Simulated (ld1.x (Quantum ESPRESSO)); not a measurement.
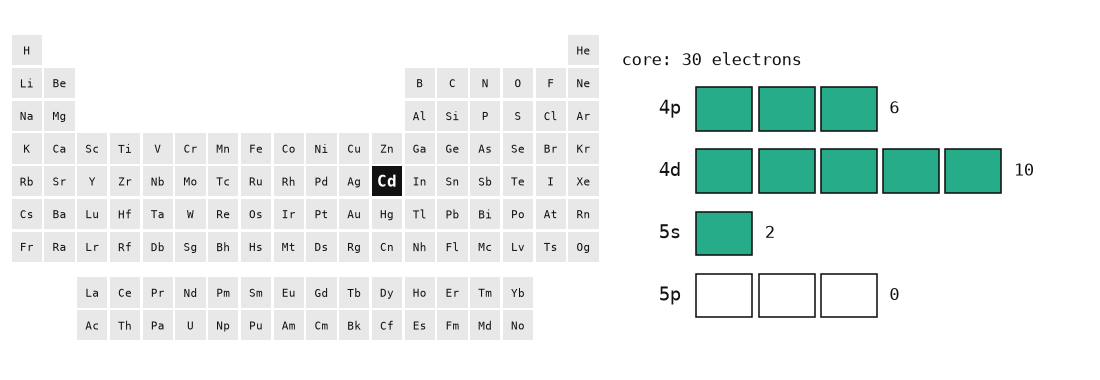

**Figure 1.** Left, the place of cadmium in the periodic table; right, the valence shells of the reference configuration: a box for each of the 2l + 1 orbitals, shaded by the share of the shell that is filled, with the electron count at the right.

**Cd: pseudopotential generation (part 1 of 2)**

- system: cadmium (Cd, Z = 48), core [Ar] 3d10 4s2, reference valence 4p6 4d10 5s2 5p0, valence charge 18.
- method: TM potential, LDA (PZ), scalar-relativistic, made with ld1.x (Quantum ESPRESSO) 7.5

### The input
```
 &input
   title='Cd', zed=48., rel=1, dft='PZ', iswitch=3,
   config='[Kr] 4d10 5s2 5p0',
   nld=3, rlderiv=2.25, eminld=-7.0, emaxld=5.0, deld=0.02
 /
 &inputp
   pseudotype=2, tm=.true., lloc=2,
   nlcc=.false.,
   file_pseudopw='Cd.UPF', file_wfcaegen='ae.wfc', file_wfcncgen='nc.wfc', file_beta='beta', file_chi='chi'
 /
3
5S  1  0   2.00   0.00  2.05  2.05  0.0
4P  2  1   6.00   0.00  0.95  0.95  0.0
4D  3  2  10.00   0.00  1.45  1.45  0.0
 &test
   configts(1)='4p6 4d10 5s2 5p0'
 /
```

### Input of the test run
```
 &input
   title='Cd', zed=48., rel=1, dft='PZ', iswitch=2,
   config='[Kr] 4d10 5s2 5p0'
 /
 &test
   file_pseudo='Cd.UPF', nconf=10,
   configts(1)='4p6 4d10 5s2 5p0',
   configts(2)='4p6 4d10 5s1 5p0',
   configts(3)='4p6 4d10 5s0 5p0',
   configts(4)='4p6 4d9 5s0 5p0',
   configts(5)='4p6 4d9 5s2 5p0',
   configts(6)='4p6 4d10 5s0 5p1',
   configts(7)='4p6 4d10 5s0 5p2',
   configts(8)='4p6 4d10 5s1 5p1',
   configts(9)='4p6 4d10 5s1 5p0', lsdts(9)=1,
   configts(10)='4p6 4d9 5s0 5p0', lsdts(10)=1
 /
```

Hardware: 1 CPU thread, shared host.

Run as:
```bash
ld1.x < Cd.in > Cd.out
```

### The program's output
```
     Program LD1 v.7.5
     --------------------------- All-electron run ----------------------------

     Cd
     scalar relativistic calculation

     atomic number is 48.00
     dft =PZ   lsd =0 sic =0 latt =0  beta=0.20 tr2=1.0E-14
     Exchange-correlation= PZ
                           (   1   1   0   0   0   0   0)
     mesh =1239 r(mesh) =  99.86297 a.u. xmin = -7.00 dx = 0.01250
     1 Ry =  13.60569312 eV, c = 137.03599908

     n l     nl                  e(Ry)          e(Ha)          e(eV)
     1 0     1S 1( 2.00)     -1947.2329      -973.6165    -26493.4535
     2 0     2S 1( 2.00)      -289.1580      -144.5790     -3934.1949
     2 1     2P 1( 6.00)      -259.6260      -129.8130     -3532.3916
     3 0     3S 1( 2.00)       -53.8567       -26.9283      -732.7574
     3 1     3P 1( 6.00)       -44.1687       -22.0843      -600.9454
     4 0     4S 1( 2.00)        -7.7793        -3.8896      -105.8426
     4 1     4P 1( 6.00)        -4.9234        -2.4617       -66.9860
     3 2     3D 1(10.00)       -28.9592       -14.4796      -394.0100
     4 2     4D 1(10.00)        -0.8743        -0.4372       -11.8957
     5 0     5S 1( 2.00)        -0.4381        -0.2191        -5.9613
     5 1     5P 1( 0.00)        -0.0978        -0.0489        -1.3302

     final scf error:  7.2E-15 reached in  24 iterations

     Etot =  -11179.219158 Ry,   -5589.609579 Ha, -152101.025213 eV

     Ekin =   11629.873110 Ry,    5814.936555 Ha,  158232.484588 eV
     Encl =  -27039.620360 Ry,  -13519.810180 Ha, -367892.776776 eV
     Eh   =    4528.931538 Ry,    2264.465769 Ha,   61619.252685 eV
     Exc  =    -298.403446 Ry,    -149.201723 Ha,   -4059.985710 eV

     normalization and overlap integrals

     s(1S/1S) =  1.000000  <r> =   0.0304  <r2> =    0.0013  r(max) =   0.0198
     s(2S/2S) =  1.000000  <r> =   0.1318  <r2> =    0.0205  r(max) =   0.1112
     s(2P/2P) =  1.000000  <r> =   0.1149  <r2> =    0.0161  r(max) =   0.0888
     s(3S/3S) =  1.000000  <r> =   0.3590  <r2> =    0.1474  r(max) =   0.3259
     s(3P/3P) =  1.000000  <r> =   0.3576  <r2> =    0.1484  r(max) =   0.3178
     s(4S/4S) =  1.000000  <r> =   0.8784  <r2> =    0.8751  r(max) =   0.7916
     s(4P/4P) =  1.000000  <r> =   0.9598  <r2> =    1.0568  r(max) =   0.8427
     s(3D/3D) =  1.000000  <r> =   0.3350  <r2> =    0.1335  r(max) =   0.2668
     s(4D/4D) =  1.000000  <r> =   1.2925  <r2> =    2.0445  r(max) =   0.9790
     s(5S/5S) =  1.000000  <r> =   2.8667  <r2> =    9.5110  r(max) =   2.3194
     s(5P/5P) =  1.000000  <r> =   4.3420  <r2> =   22.6485  r(max) =   3.2505

     ------------------------ End of All-electron run ------------------------

     --------------------- Generating NC pseudopotential ---------------------

      Generating local pot.: lloc=2, matching radius rcloc =   1.4500

      Wfc   5S  rcut= 2.073  Using Troullier-Martins method

      Wfc   4P  rcut= 0.955  Using Troullier-Martins method

     ------------------- End of pseudopotential generation -------------------

     --------------------------- All-electron run ----------------------------

     Cd
     scalar relativistic calculation

     atomic number is 48.00
     dft =PZ   lsd =0 sic =0 latt =0  beta=0.20 tr2=1.0E-14
     Exchange-correlation= PZ
                           (   1   1   0   0   0   0   0)
     mesh =1239 r(mesh) =  99.86297 a.u. xmin = -7.00 dx = 0.01250
     1 Ry =  13.60569312 eV, c = 137.03599908

     n l     nl                  e(Ry)          e(Ha)          e(eV)
     1 0     1S 1( 2.00)     -1947.2329      -973.6165    -26493.4535
     2 0     2S 1( 2.00)      -289.1580      -144.5790     -3934.1949
     2 1     2P 1( 6.00)      -259.6260      -129.8130     -3532.3916
     3 0     3S 1( 2.00)       -53.8567       -26.9283      -732.7574
     3 1     3P 1( 6.00)       -44.1687       -22.0843      -600.9454
     4 0     4S 1( 2.00)        -7.7793        -3.8896      -105.8426
     4 1     4P 1( 6.00)        -4.9234        -2.4617       -66.9860
     3 2     3D 1(10.00)       -28.9592       -14.4796      -394.0100
     4 2     4D 1(10.00)        -0.8743        -0.4372       -11.8957
     5 0     5S 1( 2.00)        -0.4381        -0.2191        -5.9613
     5 1     5P 1( 0.00)        -0.0978        -0.0489        -1.3302

     final scf error:  7.2E-15 reached in  24 iterations

     Etot =  -11179.219158 Ry,   -5589.609579 Ha, -152101.025213 eV

     Ekin =   11629.873110 Ry,    5814.936555 Ha,  158232.484588 eV
     Encl =  -27039.620360 Ry,  -13519.810180 Ha, -367892.776776 eV
     Eh   =    4528.931538 Ry,    2264.465769 Ha,   61619.252685 eV
     Exc  =    -298.403446 Ry,    -149.201723 Ha,   -4059.985710 eV

     normalization and overlap integrals

     s(1S/1S) =  1.000000  <r> =   0.0304  <r2> =    0.0013  r(max) =   0.0198
     s(2S/2S) =  1.000000  <r> =   0.1318  <r2> =    0.0205  r(max) =   0.1112
     s(2P/2P) =  1.000000  <r> =   0.1149  <r2> =    0.0161  r(max) =   0.0888
     s(3S/3S) =  1.000000  <r> =   0.3590  <r2> =    0.1474  r(max) =   0.3259
     s(3P/3P) =  1.000000  <r> =   0.3576  <r2> =    0.1484  r(max) =   0.3178
     s(4S/4S) =  1.000000  <r> =   0.8784  <r2> =    0.8751  r(max) =   0.7916
     s(4P/4P) =  1.000000  <r> =   0.9598  <r2> =    1.0568  r(max) =   0.8427
     s(3D/3D) =  1.000000  <r> =   0.3350  <r2> =    0.1335  r(max) =   0.2668
     s(4D/4D) =  1.000000  <r> =   1.2925  <r2> =    2.0445  r(max) =   0.9790
     s(5S/5S) =  1.000000  <r> =   2.8667  <r2> =    9.5110  r(max) =   2.3194
     s(5P/5P) =  1.000000  <r> =   4.3420  <r2> =   22.6485  r(max) =   3.2505

     ------------------------ End of All-electron run ------------------------

     Computing logarithmic derivative in   2.24806
     Computing logarithmic derivative in   2.24806
     Computing the partial wave expansion
     R is outside the sphere for l=    0 j= 0.00
     R is outside the sphere for l=    1 j= 0.00
       no projector for channel:   2

     ---------------------- Testing the pseudopotential ----------------------

     Cd
     scalar relativistic calculation

     atomic number is 48.00   valence charge is 18.00
     dft =PZ   lsd =0 sic =0 latt =0  beta=0.20 tr2=1.0E-14
     mesh =1239 r(mesh) =  99.86297 xmin = -7.00 dx = 0.01250

     n l     nl             e AE (Ry)        e PS (Ry)    De AE-PS (Ry)
     2 1     4P   1( 6.00)       -4.92338       -4.92351        0.00013
     3 2     4D   1(10.00)       -0.87432       -0.87433        0.00001
     1 0     5S   1( 2.00)       -0.43815       -0.43815        0.00000
     3 1     5P   1( 0.00)       -0.09777       -0.09777        0.00000

     eps = 3.8E-15  iter = 19

     Etot =  -11179.219158 Ry,   -5589.609579 Ha, -152101.025213 eV
     Etotps =  -256.438817 Ry,    -128.219408 Ha,   -3489.027846 eV

     Ekin =     114.243054 Ry,      57.121527 Ha,    1554.355936 eV
     Encl =    -581.135794 Ry,    -290.567897 Ha,   -7906.755277 eV
     Ehrt =     225.158390 Ry,     112.579195 Ha,    3063.435962 eV
     Ecxc =     -25.122940 Ry,     -12.561470 Ha,    -341.815008 eV
     Epseu=      10.418473 Ry,       5.209236 Ha,     141.750541 eV

     ---------------------- End of pseudopotential test ----------------------
```

### Output of the test run (extracts)
```
     ---------------------- Testing the pseudopotential ----------------------

     Cd
     scalar relativistic calculation

     atomic number is 48.00   valence charge is 18.00
     dft =PZ   lsd =0 sic =0 latt =0  beta=0.20 tr2=1.0E-14
     mesh =1239 r(mesh) =  99.86297 xmin = -7.00 dx = 0.01250

     n l     nl             e AE (Ry)        e PS (Ry)    De AE-PS (Ry)
     2 1     4P   1( 6.00)       -4.92338       -4.92351        0.00013
     3 2     4D   1(10.00)       -0.87432       -0.87433        0.00001
     1 0     5S   1( 2.00)       -0.43815       -0.43815        0.00000
     3 1     5P   1( 0.00)       -0.09777       -0.09777        0.00000

     eps = 4.6E-15  iter = 19

     Etot =  -11179.219158 Ry,   -5589.609579 Ha, -152101.025213 eV
     Etotps =  -256.438817 Ry,    -128.219408 Ha,   -3489.027844 eV

     Ekin =     114.243054 Ry,      57.121527 Ha,    1554.355938 eV
     Encl =    -581.135794 Ry,    -290.567897 Ha,   -7906.755278 eV
     Ehrt =     225.158390 Ry,     112.579195 Ha,    3063.435963 eV
     Ecxc =     -25.122940 Ry,     -12.561470 Ha,    -341.815008 eV
     Epseu=      10.418473 Ry,       5.209236 Ha,     141.750541 eV

     ---------------------- End of pseudopotential test ----------------------

     ---------------------- Testing the pseudopotential ----------------------

     Cd
     scalar relativistic calculation

     atomic number is 48.00   valence charge is 18.00
     dft =PZ   lsd =0 sic =0 latt =0  beta=0.20 tr2=1.0E-14
     mesh =1239 r(mesh) =  99.86297 xmin = -7.00 dx = 0.01250

     n l     nl             e AE (Ry)        e PS (Ry)    De AE-PS (Ry)
     2 1     4P   1( 6.00)       -5.57948       -5.57499       -0.00449
     3 2     4D   1(10.00)       -1.52467       -1.52229       -0.00238
     1 0     5S   1( 1.00)       -0.98913       -0.98981        0.00068
     3 1     5P   1( 0.00)       -0.55977       -0.55966       -0.00011

     eps = 3.7E-15  iter = 22

     Etot =  -11178.511514 Ry,   -5589.255757 Ha, -152091.397234 eV
     Etotps =  -255.730795 Ry,    -127.865397 Ha,   -3479.394712 eV
     dEtot_ae =       0.707643 Ry
     dEtot_ps =       0.708022 Ry,   Delta E=      -0.000379 Ry

     Ekin =     114.773135 Ry,      57.386568 Ha,    1561.568059 eV
     Encl =    -569.643760 Ry,    -284.821880 Ha,   -7750.398191 eV
     Ehrt =     213.814889 Ry,     106.907444 Ha,    2909.099763 eV
     Ecxc =     -24.679632 Ry,     -12.339816 Ha,    -335.783496 eV
     Epseu=      10.004573 Ry,       5.002287 Ha,     136.119153 eV

     ---------------------- End of pseudopotential test ----------------------

     ---------------------- Testing the pseudopotential ----------------------

     Cd
     scalar relativistic calculation

     atomic number is 48.00   valence charge is 18.00
     dft =PZ   lsd =0 sic =0 latt =0  beta=0.20 tr2=1.0E-14
     mesh =1239 r(mesh) =  99.86297 xmin = -7.00 dx = 0.01250

     n l     nl             e AE (Ry)        e PS (Ry)    De AE-PS (Ry)
     2 1     4P   1( 6.00)       -6.32228       -6.31225       -0.01003  !
     3 2     4D   1(10.00)       -2.25686       -2.25217       -0.00469
     1 0     5S   1( 0.00)       -1.59176       -1.59494        0.00318
     3 1     5P   1( 0.00)       -1.08233       -1.08288        0.00055

     eps = 3.3E-15  iter = 13

     Etot =  -11177.223819 Ry,   -5588.611909 Ha, -152073.877243 eV
     Etotps =  -254.441207 Ry,    -127.220603 Ha,   -3461.848977 eV
     dEtot_ae =       1.995339 Ry
     dEtot_ps =       1.997610 Ry,   Delta E=      -0.002271 Ry

     Ekin =     115.491376 Ry,      57.745688 Ha,    1571.340220 eV
     Encl =    -556.688885 Ry,    -278.344443 Ha,   -7574.138140 eV
     Ehrt =     201.647838 Ry,     100.823919 Ha,    2743.558599 eV
     Ecxc =     -24.199374 Ry,     -12.099687 Ha,    -329.249252 eV
     Epseu=       9.307839 Ry,       4.653919 Ha,     126.639596 eV

     ---------------------- End of pseudopotential test ----------------------

     ---------------------- Testing the pseudopotential ----------------------

     Cd
     scalar relativistic calculation

     atomic number is 48.00   valence charge is 18.00
     dft =PZ   lsd =0 sic =0 latt =0  beta=0.20 tr2=1.0E-14
     mesh =1239 r(mesh) =  99.86297 xmin = -7.00 dx = 0.01250

     n l     nl             e AE (Ry)        e PS (Ry)    De AE-PS (Ry)
     2 1     4P   1( 6.00)       -7.52246       -7.51183       -0.01063  !
     3 2     4D   1( 9.00)       -3.38495       -3.37866       -0.00629  !
     1 0     5S   1( 0.00)       -2.39505       -2.39699        0.00193
     3 1     5P   1( 0.00)       -1.78799       -1.78838        0.00039

     eps = 2.3E-15  iter = 14

     Etot =  -11174.412074 Ry,   -5587.206037 Ha, -152035.621508 eV
     Etotps =  -251.634593 Ry,    -125.817296 Ha,   -3423.663048 eV
     dEtot_ae =       4.807084 Ry
     dEtot_ps =       4.804224 Ry,   Delta E=       0.002860 Ry

     Ekin =     112.514496 Ry,      56.257248 Ha,    1530.837703 eV
     Encl =    -534.007015 Ry,    -267.003507 Ha,   -7265.535565 eV
     Ehrt =     183.385441 Ry,      91.692720 Ha,    2495.086030 eV
     Ecxc =     -23.007795 Ry,     -11.503897 Ha,    -313.036996 eV
     Epseu=       9.480280 Ry,       4.740140 Ha,     128.985781 eV

     ---------------------- End of pseudopotential test ----------------------

     ---------------------- Testing the pseudopotential ----------------------

     Cd
     scalar relativistic calculation

     atomic number is 48.00   valence charge is 18.00
     dft =PZ   lsd =0 sic =0 latt =0  beta=0.20 tr2=1.0E-14
     mesh =1239 r(mesh) =  99.86297 xmin = -7.00 dx = 0.01250

     n l     nl             e AE (Ry)        e PS (Ry)    De AE-PS (Ry)
     2 1     4P   1( 6.00)       -5.93003       -5.93218        0.00215
     3 2     4D   1( 9.00)       -1.81906       -1.81893       -0.00013
     1 0     5S   1( 2.00)       -1.09924       -1.09595       -0.00329
     3 1     5P   1( 0.00)       -0.63232       -0.63225       -0.00007

     eps = 4.3E-15  iter = 17

     Etot =  -11177.885453 Ry,   -5588.942727 Ha, -152082.879240 eV
     Etotps =  -255.104762 Ry,    -127.552381 Ha,   -3470.877102 eV
     dEtot_ae =       1.333704 Ry
     dEtot_ps =       1.334055 Ry,   Delta E=      -0.000351 Ry

     Ekin =     111.382070 Ry,      55.691035 Ha,    1515.430264 eV
     Encl =    -561.965449 Ry,    -280.982725 Ha,   -7645.929449 eV
     Ehrt =     208.515090 Ry,     104.257545 Ha,    2836.992321 eV
     Ecxc =     -24.114925 Ry,     -12.057463 Ha,    -328.100275 eV
     Epseu=      11.078453 Ry,       5.539227 Ha,     150.730037 eV

     ---------------------- End of pseudopotential test ----------------------

     ---------------------- Testing the pseudopotential ----------------------

     Cd
     scalar relativistic calculation

     atomic number is 48.00   valence charge is 18.00
     dft =PZ   lsd =0 sic =0 latt =0  beta=0.20 tr2=1.0E-14
     mesh =1239 r(mesh) =  99.86297 xmin = -7.00 dx = 0.01250

     n l     nl             e AE (Ry)        e PS (Ry)    De AE-PS (Ry)
     2 1     4P   1( 6.00)       -5.69807       -5.68815       -0.00992  !
     3 2     4D   1(10.00)       -1.63822       -1.63370       -0.00452
     1 0     5S   1( 0.00)       -1.06454       -1.06671        0.00217
     3 1     5P   1( 1.00)       -0.62424       -0.62451        0.00027

     eps = 9.6E-15  iter = 14

     Etot =  -11178.077334 Ry,   -5589.038667 Ha, -152085.489909 eV
     Etotps =  -255.295261 Ry,    -127.647631 Ha,   -3473.468980 eV
     dEtot_ae =       1.141824 Ry
     dEtot_ps =       1.143555 Ry,   Delta E=      -0.001732 Ry

     Ekin =     115.783828 Ry,      57.891914 Ha,    1575.319228 eV
     Encl =    -567.877350 Ry,    -283.938675 Ha,   -7726.364958 eV
     Ehrt =     211.911546 Ry,     105.955773 Ha,    2883.203461 eV
     Ecxc =     -24.548886 Ry,     -12.274443 Ha,    -334.004614 eV
     Epseu=       9.435602 Ry,       4.717801 Ha,     128.377903 eV

     ---------------------- End of pseudopotential test ----------------------

     ---------------------- Testing the pseudopotential ----------------------

     Cd
     scalar relativistic calculation

     atomic number is 48.00   valence charge is 18.00
     dft =PZ   lsd =0 sic =0 latt =0  beta=0.20 tr2=1.0E-14
     mesh =1239 r(mesh) =  99.86297 xmin = -7.00 dx = 0.01250

     n l     nl             e AE (Ry)        e PS (Ry)    De AE-PS (Ry)
     2 1     4P   1( 6.00)       -5.18744       -5.17752       -0.00992  !
     3 2     4D   1(10.00)       -1.12971       -1.12520       -0.00451
     1 0     5S   1( 0.00)       -0.60459       -0.60628        0.00169
     3 1     5P   1( 2.00)       -0.21664       -0.21676        0.00012

     eps = 7.4E-15  iter = 19

     Etot =  -11178.490547 Ry,   -5589.245273 Ha, -152091.111956 eV
     Etotps =  -255.708750 Ry,    -127.854375 Ha,   -3479.094780 eV
     dEtot_ae =       0.728611 Ry
     dEtot_ps =       0.730067 Ry,   Delta E=      -0.001456 Ry

     Ekin =     115.941041 Ry,      57.970520 Ha,    1577.458219 eV
     Encl =    -577.037802 Ry,    -288.518901 Ha,   -7850.999256 eV
     Ehrt =     220.758809 Ry,     110.379404 Ha,    3003.576603 eV
     Ecxc =     -24.862445 Ry,     -12.431223 Ha,    -338.270797 eV
     Epseu=       9.491648 Ry,       4.745824 Ha,     129.140451 eV

     ---------------------- End of pseudopotential test ----------------------

     ---------------------- Testing the pseudopotential ----------------------

     Cd
     scalar relativistic calculation

     atomic number is 48.00   valence charge is 18.00
     dft =PZ   lsd =0 sic =0 latt =0  beta=0.20 tr2=1.0E-14
     mesh =1239 r(mesh) =  99.86297 xmin = -7.00 dx = 0.01250

     n l     nl             e AE (Ry)        e PS (Ry)    De AE-PS (Ry)
     2 1     4P   1( 6.00)       -5.06618       -5.06137       -0.00481
     3 2     4D   1(10.00)       -1.01297       -1.01063       -0.00234
     1 0     5S   1( 1.00)       -0.53081       -0.53143        0.00062
     3 1     5P   1( 1.00)       -0.16607       -0.16605       -0.00002

     eps = 7.9E-15  iter = 19

     Etot =  -11178.867131 Ry,   -5589.433566 Ha, -152096.235654 eV
     Etotps =  -256.086440 Ry,    -128.043220 Ha,   -3484.233522 eV
     dEtot_ae =       0.352026 Ry
     dEtot_ps =       0.352376 Ry,   Delta E=      -0.000350 Ry

     Ekin =     115.029276 Ry,      57.514638 Ha,    1565.053027 eV
     Encl =    -578.879806 Ry,    -289.439903 Ha,   -7876.060994 eV
     Ehrt =     222.750588 Ry,     111.375294 Ha,    3030.676140 eV
     Ecxc =     -24.978191 Ry,     -12.489096 Ha,    -339.845602 eV
     Epseu=       9.991693 Ry,       4.995846 Ha,     135.943908 eV

     ---------------------- End of pseudopotential test ----------------------
```

(Continued in part 2.) Outcome of the run: generated, with a ghost state.

Timing: the run behind this took 2.3 s on one thread (processor not recorded).
